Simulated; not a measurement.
**The perfect AlAs wire along [110], 8 atoms a period, H-terminated**

What gap, if any, does the AlAs wire along [110], 8 atoms a period, H-terminated have, and how does it change with the functional and under strain?

Calculated with an electronic-structure code; DFT PBE, plane waves, PAW; relaxation of a wire's period; PAW set soft_1, in the first sound run; inputs show where later runs differ.

### 1. Set-up

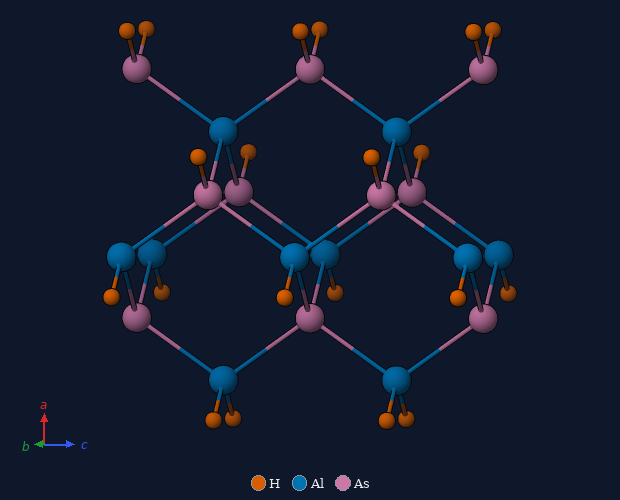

The cell as given, from the side, with the c axis across the page (hydrogen orange, aluminium blue, arsenic pink). 1×1×2 cells are drawn. Some periodic images of atoms are drawn too.

The cell holds 16 atoms: 8 H, 4 Al and 4 As. Its edges and angles: a = 15.764 Å, b = 13.416 Å, c = 4.052 Å, α = 90.0°, β = 90.0°, γ = 90.0°. Vacuum lies along a and b. The structure's axis is c.

### 2. Relaxing the period

Band widths follow the bond lengths, so the wire is relaxed first. The atoms and the third cell vector are free; the box across stays fixed as vacuum. A Fermi-Dirac smearing is set since the result may be a metal. The pressure printed is a third of the stress's trace over the whole box, vacuum included; only the stress along the axis is relaxed.

input.yaml reads:

```yaml
crystal:
  lattice:
    - [15.764, 0.0, 0.0]
    - [0.0, 13.416, 0.0]
    - [0.0, 0.0, 4.0517218562]
  atoms:
    - { symbol: H, position: [0.397424512, 0.253428742, 0.0] }
    - { symbol: Al, position: [0.454925141, 0.348978804, 0.0] }
    - { symbol: H, position: [0.215681299, 0.595532215, 0.5] }
    - { symbol: H, position: [0.215681299, 0.404432091, 0.5] }
    - { symbol: Al, position: [0.273181929, 0.499982153, 0.5] }
    - { symbol: As, position: [0.545796747, 0.650985502, 0.5] }
    - { symbol: As, position: [0.545796747, 0.348978804, 0.5] }
    - { symbol: H, position: [0.602564885, 0.745318365, 0.5] }
    - { symbol: H, position: [0.602564885, 0.25464594, 0.5] }
    - { symbol: Al, position: [0.636668353, 0.499982153, 0.5] }
    - { symbol: As, position: [0.364053535, 0.499982153, 0.0] }
    - { symbol: H, position: [0.397424512, 0.746535564, 0.0] }
    - { symbol: Al, position: [0.454925141, 0.650985502, 0.0] }
    - { symbol: As, position: [0.72753996, 0.499982153, 0.0] }
    - { symbol: H, position: [0.784308097, 0.594315016, 0.0] }
    - { symbol: H, position: [0.784308097, 0.405649289, 0.0] }
kpoints:
  mp_grid: { grid: [1, 1, 20] }
scf:
  occupations: { method: fermi_dirac, width: 0.05 }
hamiltonian:
  xc: pbe
  pseudopotentials: { kind: paw, paw: { folder: soft_1 } }
relax:
  cell: { fix: [a, b, alpha, beta, gamma] }
  max_steps: 45
  f_tol: 0.03
```

On the command line:

```sh
dft run input.yaml --threads 4 --pin off --max-ram 16384MiB --backend cpu --events-out ev --progress --plain --runs-dir out
```

Numbers of over 12 decimals in the logs are rounded to 6 here.

The log of the run:

```text
Engine: dft, x86_64-unknown-linux-gnu
Pseudopotentials: kind: paw
Pseudopotential: H, paw, valence charge 1, recommended cutoff 420 eV (normal), soft_1/H.paw
Pseudopotential: Al, paw, valence charge 3, recommended cutoff 420 eV (normal), soft_1/Al.paw
Pseudopotential: As, paw, valence charge 15, recommended cutoff 420 eV (normal), soft_1/As.paw
Functional definition: PBE
  parameter kappa = 0.804
  parameter beta = 0.066725
  exchange = pbe_x(kappa = kappa, mu = beta*pi^2/3)
  correlation = pbe_c(beta = beta)
Crystal: 16 atoms, lattice volume = 856.898 Å³
Basis set: ecut = 420 eV, 16801 PW (Γ), exchange–correlation on 216×180×60 points (8 copies of the dense FFT grid, shifted against one another)
Bands: 56, of which v1, the nominal top of the filled ones, is band 40 counted from 1 (39 counted from 0)
Symmetry: 4 space group operations
Space group: Pmm2 (ITA 25), of the structure as read, at distance tolerance 9.5e-5 Å
k-points: 11 of 20
Non-local potential: H, projectors of the file, l = 0: 2, l = 1: 1
Non-local potential: Al, projectors of the file, l = 0: 2, l = 1: 2, l = 2: 1
Non-local potential: As, projectors of the file, l = 0: 2, l = 1: 2, l = 2: 3, l = 3: 1
PAW form: soft (Blöchl's): semilocal exchange-correlation on the pseudo side does not see the compensation charge
PAW one-centre angular grid: H, 110 points (default); XC on 64 Gauss nodes
PAW one-centre angular grid: Al, 110 points (default); XC on 64 Gauss nodes
PAW one-centre angular grid: As, 590 points (default); XC on 64 Gauss nodes
Initial density: superposition of atomic densities (neutral atoms: chi_scale 0, normalization atom)
Initial wavefunctions: pseudopotential atomic-orbital guess
Functional: x = pbe(κ = 0.804, μ = 0.219515), c = pbe(β = 0.066725)
SCF iter   1: F=—  HF=-21705.545040 eV  |F-HF|=—  |Δ(HF+E_count)|=         —  Δρ=3.37e-2  dr2=1.23e1  ethr=3.10e-3  ⟨swp⟩=8.5  Hψ=3005  notcnv=0  defer=5
preconditioner: auto → Resta (q_TF=auto, 1.838 Å⁻¹)  ε∞=1.7  [insulator: Δε(μ)=3.147 eV  Ē_g=9.574 eV  σ=0.050 eV  W_gap=1.00  n_scr=84 (ndim 8)  ℏωp=8.0 eV  f_vac=0.591  D(μ)=0.00/eV (n_scr^D=0)  ε∞_Penn≈1.7  vacuum switching on, ρ_ref=6.6e-3 e/Å³]
SCF iter   2: F=—  HF=-21702.079471 eV  |F-HF|=—  |Δ(HF+E_count)|=    3.47e0  Δρ=1.40e-2  dr2=1.96e0  ethr=3.10e-3  ⟨swp⟩=3.6  Hψ=1004  notcnv=0  defer=119
SCF iter   3: F=—  HF=-21701.623832 eV  |F-HF|=—  |Δ(HF+E_count)|=   4.56e-1  Δρ=4.29e-3  dr2=4.35e-1  ethr=2.45e-3  ⟨swp⟩=3.5  Hψ=1004  notcnv=0  defer=102
SCF iter   4: F=—  HF=-21701.536601 eV  |F-HF|=—  |Δ(HF+E_count)|=   8.72e-2  Δρ=1.40e-3  dr2=1.58e-2  ethr=5.43e-4  ⟨swp⟩=4.2  Hψ=870  notcnv=0  defer=101
SCF iter   5: F=—  HF=-21701.539721 eV  |F-HF|=—  |Δ(HF+E_count)|=   3.12e-3  Δρ=3.55e-4  dr2=1.73e-3  ethr=1.97e-5  ⟨swp⟩=2.9  Hψ=977  notcnv=0  defer=98
SCF iter   6: F=—  HF=-21701.539823 eV  |F-HF|=—  |Δ(HF+E_count)|=   1.02e-4  Δρ=1.33e-4  dr2=2.15e-4  ethr=2.16e-6  ⟨swp⟩=2.0  Hψ=903  notcnv=0  defer=98
SCF iter   7: F=—  HF=-21701.539899 eV  |F-HF|=—  |Δ(HF+E_count)|=   7.61e-5  Δρ=4.27e-5  dr2=2.45e-5  ethr=2.68e-7  ⟨swp⟩=2.0  Hψ=711  notcnv=0  defer=98
SCF iter   8: F=—  HF=-21701.539953 eV  |F-HF|=—  |Δ(HF+E_count)|=   5.39e-5  Δρ=1.19e-5  dr2=1.77e-6  ethr=3.06e-8  ⟨swp⟩=2.0  Hψ=903  notcnv=0  defer=98
SCF iter   9: F=—  HF=-21701.539954 eV  |F-HF|=—  |Δ(HF+E_count)|=   9.65e-7  Δρ=4.15e-6  dr2=2.40e-7  ethr=2.21e-9  ⟨swp⟩=2.3  Hψ=957  notcnv=0  defer=98
SCF iter  10: F=-21701.539954 eV  HF=-21701.539954 eV  |F-HF|=1.40e-8  |Δ(HF+E_count)|=   2.92e-7  Δρ=1.55e-6  dr2=4.80e-8  ethr=1.25e-10  ⟨swp⟩=4.7  Hψ=1827  notcnv=0
SCF 1 converged in 10 iterations: F = -21701.539954 eV  dr2 = 4.80e-8
  greatest PAW one-centre occupation: 0.999 electrons in one spin orbital (limit 2), on the As atom at site 13 (counted from 0), in its partial waves of l = 2
relax step   1: F+E_penalty+E_count = -21701.53995406 eV  Δ(F+E_penalty+E_count) = +0.000e0 eV  max|allowed force component| = 1.109e0 eV/Å  Δτ_max = 0.0000 Å  P = +0.118 GPa  Ω = 856.898 Å³  fix = [a, b, alpha, beta, gamma]  reactions: a -0.069, b -0.382 GPa  (10 SCF iters, dr2 threshold 1.00e-7 eV, accepted)
Crystal: 16 atoms, lattice volume = 864.721 Å³
Basis set: ecut = 420 eV, 16937 PW (Γ), exchange–correlation on 216×180×60 points (8 copies of the dense FFT grid, shifted against one another)
Initial density: handed on by an earlier stage of this run
Initial wavefunctions: those handed on with the density
iter 1 solved again at ethr=7.31e-4 eV; its pass at ethr=3.10e-3 eV (dr2=5.85e-1 eV) is discarded
SCF iter   1: F=—  HF=-21702.030413 eV  |F-HF|=—  |Δ(HF+E_count)|=         —  Δρ=8.18e-3  dr2=5.95e-1  ethr=7.31e-4  ⟨swp⟩=2.2  Hψ=3031  notcnv=0
preconditioner: auto → Resta (q_TF=auto, 1.835 Å⁻¹)  ε∞=1.8  [insulator: Δε(μ)=1.450 eV  Ē_g=8.860 eV  σ=0.050 eV  W_gap=1.00  n_scr=84 (ndim 8)  ℏωp=8.0 eV  f_vac=0.641  D(μ)=0.00/eV (n_scr^D=0)  ε∞_Penn≈1.8  vacuum switching on, ρ_ref=5.7e-3 e/Å³]
SCF iter   2: F=—  HF=-21701.892616 eV  |F-HF|=—  |Δ(HF+E_count)|=   1.38e-1  Δρ=3.87e-3  dr2=9.82e-2  ethr=7.31e-4  ⟨swp⟩=4.4  Hψ=1157  notcnv=0
SCF iter   3: F=—  HF=-21701.882617 eV  |F-HF|=—  |Δ(HF+E_count)|=   1.00e-2  Δρ=9.53e-4  dr2=2.15e-2  ethr=1.23e-4  ⟨swp⟩=3.0  Hψ=1022  notcnv=0  defer=91
SCF iter   4: F=—  HF=-21701.878702 eV  |F-HF|=—  |Δ(HF+E_count)|=   3.92e-3  Δρ=3.05e-4  dr2=8.23e-4  ethr=2.69e-5  ⟨swp⟩=2.3  Hψ=743  notcnv=0  defer=91
SCF iter   5: F=—  HF=-21701.878873 eV  |F-HF|=—  |Δ(HF+E_count)|=   1.71e-4  Δρ=7.29e-5  dr2=5.55e-5  ethr=1.03e-6  ⟨swp⟩=2.0  Hψ=784  notcnv=0  defer=91
SCF iter   6: F=—  HF=-21701.878885 eV  |F-HF|=—  |Δ(HF+E_count)|=   1.29e-5  Δρ=1.96e-5  dr2=5.17e-6  ethr=6.94e-8  ⟨swp⟩=2.0  Hψ=963  notcnv=0  defer=91
SCF iter   7: F=-21701.878887 eV  HF=-21701.878887 eV  |F-HF|=1.35e-7  |Δ(HF+E_count)|=   1.17e-6  Δρ=6.67e-6  dr2=5.37e-7  ethr=2.00e-9  ⟨swp⟩=4.9  Hψ=2079  notcnv=0
SCF 2 converged in 7 iterations: F = -21701.878887 eV  dr2 = 5.37e-7
relax step   2: F+E_penalty+E_count = -21701.87888680 eV  Δ(F+E_penalty+E_count) = -3.389e-1 eV  max|allowed force component| = 6.040e-1 eV/Å  Δτ_max = 0.1938 Å  P = -0.057 GPa  Ω = 864.721 Å³  energy of the carried Pulay correction = -8.982e-4 eV  fix = [a, b, alpha, beta, gamma]  reactions: a -0.261, b -0.215 GPa  (7 SCF iters, dr2 threshold 1.60e-6 eV, accepted)
Crystal: 16 atoms, lattice volume = 871.866 Å³
Basis set: ecut = 420 eV, 17033 PW (Γ), exchange–correlation on 216×180×60 points (8 copies of the dense FFT grid, shifted against one another)
iter 1 solved again at ethr=5.86e-5 eV; its pass at ethr=3.10e-3 eV (dr2=4.69e-2 eV) is discarded
SCF iter   1: F=—  HF=-21701.936245 eV  |F-HF|=—  |Δ(HF+E_count)|=         —  Δρ=2.61e-3  dr2=4.89e-2  ethr=5.86e-5  ⟨swp⟩=2.2  Hψ=2679  notcnv=0
preconditioner: auto → Resta (q_TF=auto, 1.832 Å⁻¹)  ε∞=1.8  [insulator: Δε(μ)=1.572 eV  Ē_g=8.888 eV  σ=0.050 eV  W_gap=1.00  n_scr=84 (ndim 8)  ℏωp=8.0 eV  f_vac=0.642  D(μ)=0.00/eV (n_scr^D=0)  ε∞_Penn≈1.8  vacuum switching on, ρ_ref=5.7e-3 e/Å³]
SCF iter   2: F=—  HF=-21701.927444 eV  |F-HF|=—  |Δ(HF+E_count)|=   8.80e-3  Δρ=1.22e-3  dr2=9.44e-3  ethr=5.86e-5  ⟨swp⟩=3.2  Hψ=926  notcnv=0
SCF iter   3: F=—  HF=-21701.926856 eV  |F-HF|=—  |Δ(HF+E_count)|=   5.88e-4  Δρ=3.17e-4  dr2=2.17e-3  ethr=1.18e-5  ⟨swp⟩=2.0  Hψ=829  notcnv=0
SCF iter   4: F=—  HF=-21701.926444 eV  |F-HF|=—  |Δ(HF+E_count)|=   4.12e-4  Δρ=7.67e-5  dr2=5.68e-5  ethr=2.72e-6  ⟨swp⟩=2.0  Hψ=728  notcnv=0
SCF iter   5: F=—  HF=-21701.926505 eV  |F-HF|=—  |Δ(HF+E_count)|=   6.17e-5  Δρ=2.24e-5  dr2=5.96e-6  ethr=7.09e-8  ⟨swp⟩=2.0  Hψ=865  notcnv=0
SCF iter   6: F=-21701.926506 eV  HF=-21701.926507 eV  |F-HF|=3.15e-7  |Δ(HF+E_count)|=   1.35e-6  Δρ=5.32e-6  dr2=6.51e-7  ethr=2.00e-9  ⟨swp⟩=5.0  Hψ=2066  notcnv=0
SCF 3 converged in 6 iterations: F = -21701.926506 eV  dr2 = 6.51e-7
relax step   3: F+E_penalty+E_count = -21701.92650645 eV  Δ(F+E_penalty+E_count) = -4.762e-2 eV  max|allowed force component| = 1.666e-1 eV/Å  Δτ_max = 0.0785 Å  P = -0.014 GPa  Ω = 871.866 Å³  energy of the carried Pulay correction = -1.712e-3 eV  fix = [a, b, alpha, beta, gamma]  reactions: a -0.098, b -0.061 GPa  (6 SCF iters, dr2 threshold 1.60e-6 eV, accepted)
[...]
relax step   4: F+E_penalty+E_count = -21701.92952958 eV  Δ(F+E_penalty+E_count) = -3.023e-3 eV  max|allowed force component| = 5.314e-2 eV/Å  Δτ_max = 0.0384 Å  P = +0.001 GPa  Ω = 877.660 Å³  energy of the carried Pulay correction = -2.366e-3 eV  fix = [a, b, alpha, beta, gamma]  reactions: a -0.033, b +0.001 GPa  (5 SCF iters, dr2 threshold 1.60e-6 eV, accepted)
[...]
relax step   5: F+E_penalty+E_count = -21701.93036559 eV  Δ(F+E_penalty+E_count) = -8.360e-4 eV  max|allowed force component| = 1.062e-2 eV/Å  Δτ_max = 0.0112 Å  P = -0.014 GPa  Ω = 877.740 Å³  energy of the carried Pulay correction = -2.375e-3 eV  fix = [a, b, alpha, beta, gamma]  reactions: a -0.051, b +0.011 GPa  (5 SCF iters, dr2 threshold 1.77e-7 eV, accepted)
Initial wavefunctions: pseudopotential atomic-orbital guess (no wavefunctions were taken with the density)
iter 1 solved again at ethr=5.44e-7 eV; its pass at ethr=3.10e-3 eV (dr2=4.35e-4 eV) is discarded
SCF iter   1: F=—  HF=-21701.926877 eV  |F-HF|=—  |Δ(HF+E_count)|=         —  Δρ=9.12e-5  dr2=2.38e-6  ethr=5.44e-7  ⟨swp⟩=3.5  Hψ=4747  notcnv=0
preconditioner: auto → Resta (q_TF=auto, 1.830 Å⁻¹)  ε∞=1.8  [insulator: Δε(μ)=1.696 eV  Ē_g=8.888 eV  σ=0.050 eV  W_gap=1.00  n_scr=92 (ndim 8)  ℏωp=7.9 eV  f_vac=0.643  D(μ)=0.00/eV (n_scr^D=0)  ε∞_Penn≈1.8  vacuum switching on, ρ_ref=5.7e-3 e/Å³]
SCF iter   2: F=—  HF=-21701.931166 eV  |F-HF|=—  |Δ(HF+E_count)|=   4.29e-3  Δρ=4.59e-5  dr2=6.40e-7  ethr=2.97e-9  ⟨swp⟩=3.0  Hψ=1054  notcnv=0
SCF iter   3: F=—  HF=-21701.933245 eV  |F-HF|=—  |Δ(HF+E_count)|=   2.08e-3  Δρ=3.59e-6  dr2=1.45e-7  ethr=8.01e-10  ⟨swp⟩=3.0  Hψ=1102  notcnv=0
SCF iter   4: F=—  HF=-21701.933264 eV  |F-HF|=—  |Δ(HF+E_count)|=   1.97e-5  Δρ=9.58e-7  dr2=1.04e-8  ethr=1.81e-10  ⟨swp⟩=2.0  Hψ=789  notcnv=0
SCF iter   5: F=—  HF=-21701.933265 eV  |F-HF|=—  |Δ(HF+E_count)|=   2.23e-7  Δρ=4.33e-7  dr2=2.00e-9  ethr=1.29e-11  ⟨swp⟩=2.0  Hψ=784  notcnv=0
SCF iter   6: F=-21701.933265 eV  HF=-21701.933265 eV  |F-HF|=6.48e-10  |Δ(HF+E_count)|=   7.19e-7  Δρ=8.30e-8  dr2=1.03e-10  ethr=1.00e-12  ⟨swp⟩=4.0  Hψ=2450  notcnv=0
SCF 6 converged in 6 iterations: F = -21701.933265 eV  dr2 = 1.03e-10
relax step   6: F+E_penalty+E_count = -21701.93326538 eV  Δ(F+E_penalty+E_count) = -2.900e-3 eV  max|allowed force component| = 1.070e-2 eV/Å  Δτ_max = 0.0000 Å  P = -0.010 GPa  Ω = 877.740 Å³  fix = [a, b, alpha, beta, gamma]  reactions: a -0.049, b +0.013 GPa  stress off target by 5.75e-3 GPa on what of the cell is left free  SCF on the basis re-selected at this cell (its energy is not comparable with the rows above)  (6 SCF iters)
basis re-selected at this cell: Δ(F+E_penalty+E_count) = -2.900e-3 eV, ΔP = +0.004 GPa vs the last step (what re-selecting the basis moved, of the pressure what is left beyond the Pulay correction that the steps carried, after the strain that the cell walked since its last selection, with what the two solves' SCF thresholds leave and, on support functions, any second-order correction that the steps lacked; it is no m [...]
SCF converged after 6 iterations
Free energy (F): -21701.933265 eV
Harris-Foulkes:  -21701.933265 eV  (|F-HF|=6.48e-10)
Internal energy: -21701.933265 eV  (E = F + TS)
E sigma→0 (E₀):  -21701.933265 eV
Entropy (-TS):   -0.000000 eV (-0.000 meV/atom)
Fermi energy:    -1.882597 eV
--- Per-component energies (eV) ---
  E_band       = -1798.102006
  E_kinetic    = 579.969846
  E_local      = -27089.292065  (includes V_loc(G=0)·N_el)
  E_nonlocal   = -1526.350335
  E_hartree    = 13602.259043
  E_xc         = -498.246602
  E_vxc        = -495.980402  (∫ρ·V_xc dr)
  E_paw        = -9937.466336  (= ΣΔE_a)
  E_vpaw       = -470.960257  (= ΣTr[D̂ρ^β])
  E_aug_tail   = -0.007500  (compensation charges beyond the density's cutoff)
  E_ewald      = 3167.200683
  E_smearing   = -0.000000  (= −TS)
  E_closure    = 0.000000  (closes the sum)
  Σ components = -21701.933265   (vs F -21701.933265, Δ=0.00e0)
--- Forces (eV/Å), atoms counted from 1 ---
  atom   1  H      0.00154032     0.00212852    -0.00000000
  atom   2  Al    -0.00346960     0.00081987    -0.00000000
  atom   3  H     -0.00012053    -0.00071064     0.00000000
  atom   4  H     -0.00012053     0.00071064    -0.00000000
  atom   5  Al    -0.00118795     0.00000000    -0.00000000
  atom   6  As    -0.00040236    -0.00071657     0.00000000
  atom   7  As    -0.00040236     0.00071657    -0.00000000
  atom   8  H     -0.00078605     0.00295644    -0.00000000
  atom   9  H     -0.00078605    -0.00295644     0.00000000
  atom  10  Al     0.01069931    -0.00000000     0.00000000
  atom  11  As    -0.00401092     0.00000000    -0.00000000
  atom  12  H      0.00154032    -0.00212852     0.00000000
  atom  13  Al    -0.00346960    -0.00081987    -0.00000000
  atom  14  As     0.00548422    -0.00000000     0.00000000
  atom  15  H     -0.00225429    -0.00267878    -0.00000000
  atom  16  H     -0.00225429     0.00267878    -0.00000000
  max |Σ_I F_I| component: 3.40e-7 eV/Å
--- Stress (GPa, compression-positive) ---
       -0.049256       0.000000      -0.000000
        0.000000       0.012675      -0.000000
       -0.000000      -0.000000       0.005754
  P = ⅓ Tr σ = -0.0103 GPa (-0.103 kbar)
--- Relaxed structure (5 steps of the walk, 5 accepted, 1 SCFs on fresh bases) ---
  F+E_penalty+E_count = -21701.93326538 eV   max|allowed force component| = 1.070e-2 eV/Å   (the final SCF, on the basis selected at the relaxed cell)
  cell:  # Å, volume = 877.7398 Å³
    - [15.764, 0, 0]
    - [0, 13.416, 0]
    - [0, 0, 4.150270]
  atoms:
    - { symbol: H, position: [0.403909, 0.241347, -2.2207805368948724e-18] }
    - { symbol: Al, position: [0.449011, 0.347339, -3.0132287861615735e-19] }
    - { symbol: H, position: [0.222804, 0.604435, 0.5] }
    - { symbol: H, position: [0.222804, 0.395529, 0.5] }
    - { symbol: Al, position: [0.271720, 0.499982152875, 0.5] }
    - { symbol: As, position: [0.541622, 0.646715, 0.5] }
    - { symbol: As, position: [0.541622, 0.353250, 0.5] }
    - { symbol: H, position: [0.603425, 0.734102, 0.5] }
    - { symbol: H, position: [0.603425, 0.265863, 0.5] }
    - { symbol: Al, position: [0.631762, 0.499982152875, 0.5] }
    - { symbol: As, position: [0.365588, 0.499982152875, 0] }
    - { symbol: H, position: [0.403909, 0.758618, 2.2207805368948717e-18] }
    - { symbol: Al, position: [0.449011, 0.652625, 3.0132287861615846e-19] }
    - { symbol: As, position: [0.722048, 0.499982152875, 0] }
    - { symbol: H, position: [0.785093, 0.585445, -1.6303266797736302e-18] }
    - { symbol: H, position: [0.785093, 0.414519, 1.630326679773638e-18] }
```

Elapsed: 83 s, on 4 threads of Intel Xeon Platinum 8259CL at 2.50GHz (Skylake/Cascade Lake), shared host; peak memory 1.6 GiB.

The steps of the relaxation:

| step | energy less that of the first step (eV) | largest force component (eV/Å) | pressure (GPa) | volume (Å³) |
| --- | --- | --- | --- | --- |
| 1 | 0.0000 | 1.1090 | 0.12 | 856.90 |
| 2 | -0.3389 | 0.6040 | -0.06 | 864.72 |
| 3 | -0.3866 | 0.1666 | -0.01 | 871.87 |
| 4 | -0.3896 | 0.0531 | 0.00 | 877.66 |
| 5 | -0.3904 | 0.0106 | -0.01 | 877.74 |
| 6* | -0.3933 | 0.0107 | -0.01 | 877.74 |

Relaxation steps marked * repeat the geometry before them on a plane-wave basis chosen anew for their cell, so energy and pressure can jump there.

Forces are held to the 4 operations that the run works with; a distortion that breaks them can't arise in this run.

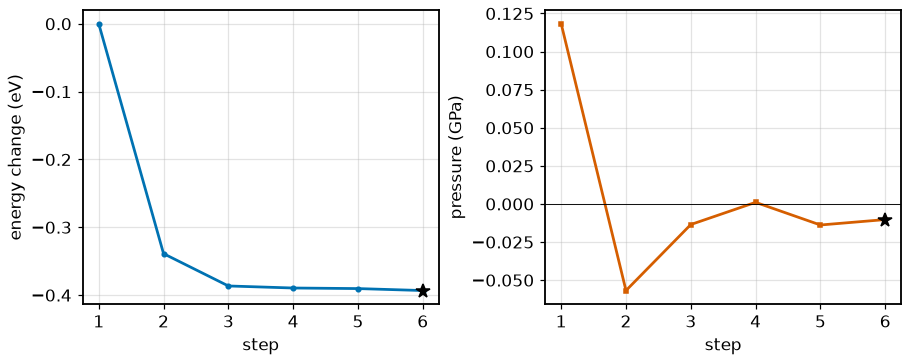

Energy and pressure along the relaxation. Stars mark steps on a basis chosen anew.

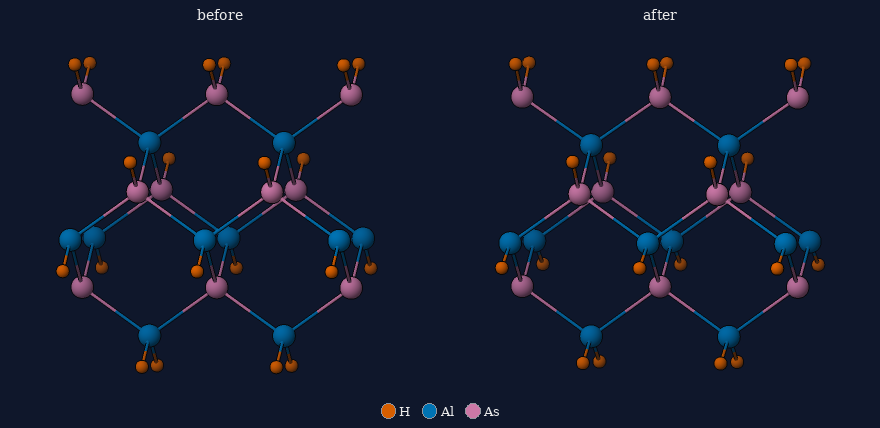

The structure before and after the relaxation, drawn at the same scale.

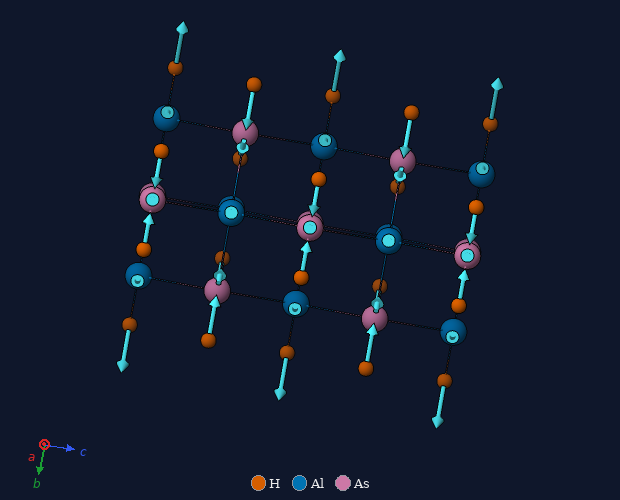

Displacements in the relaxation, exaggerated, measured against the changing cell; the longest in the cell stands for 0.19 Å. 1×1×2 cells are drawn. Some periodic images of atoms are drawn too.

| cell as run | before | after | change |
| --- | --- | --- | --- |
| c (Å) | 4.052 | 4.150 | +2.4 % |

The atoms that moved most (Å, along periodic axes as changes of fractional coordinates times the final cell, across vacuum about the mean position):

| atom | dx | dy | dz | length |
| --- | --- | --- | --- | --- |
| H1 | 0.102 | -0.162 | 0.000 | 0.192 |
| H12 | 0.102 | 0.162 | 0.000 | 0.192 |
| H4 | 0.112 | -0.119 | 0.000 | 0.164 |
| H3 | 0.112 | 0.119 | 0.000 | 0.164 |
| H9 | 0.014 | 0.150 | 0.000 | 0.151 |
| H8 | 0.014 | -0.150 | 0.000 | 0.151 |
| H16 | 0.012 | 0.119 | 0.000 | 0.120 |
| H15 | 0.012 | -0.119 | 0.000 | 0.120 |

Numbers from this step:

| Quantity | Value |
| --- | --- |
| cell length along the wire | 4.150 Å |

The cell's length comes to 4.150 Å with spin left out.

[end of part 1 of 3]

[Logs are printed without paths, hosts, clocks, repeated set-up lines and the standing remarks that a program may print on its own settings, such as how far it seeks lower states.]

[Hosts, paths, dates, database ids (printed as entryN), source tags and the programs' standing remarks are cut or masked in the printed files.]
